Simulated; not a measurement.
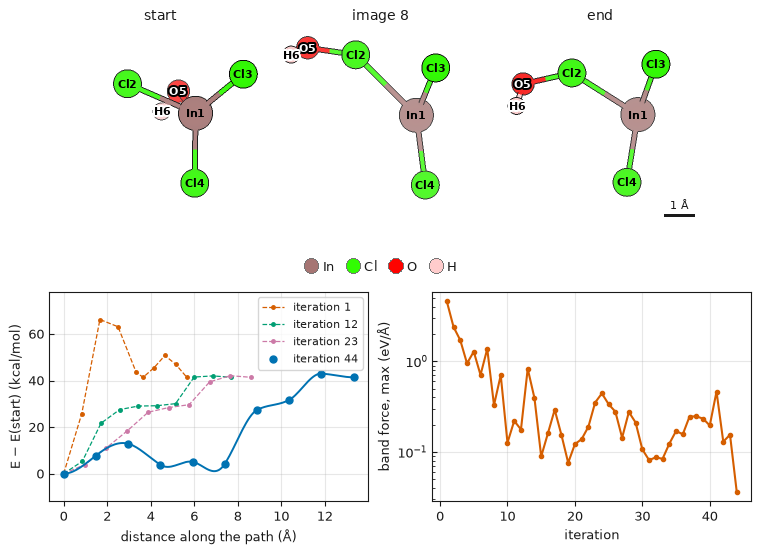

NEB run on InHOCl₃ (multiplicity 2). Images are numbered from 0 (start) to 9 (end). The plot follows the band through its iterations. A ball-and-stick model, seen from a free direction.

Theory: UKS PBE/def2-SVP. Set-up: 8 movable images; no climbing image; force threshold 0.05 eV/Å; iteration limit 60; starting path through a guess of the saddle point.

> Did the band converge, and can the barrier be trusted?

The run is converged, with reservations. The band converged in 44 iterations. The largest component of the band force went from 4.6 to 0.036 eV/Å. No image climbed, so unless symmetry puts the highest image on the saddle point, the true maximum along this path can be higher. The first iteration put the highest image at 66.2 kcal/mol. The highest point, image 8, lies 43.0 kcal/mol above the start and 1.6 kcal/mol above the end; the end is at +41.4 kcal/mol relative to the start.

The PBE/def2-SVP path search behind this (6 atoms in its input) took 11 min (wall time) on 4 threads of Arm Neoverse V1, with a peak memory of 0.23 GiB. The host was shared with other jobs. The program was a development build.
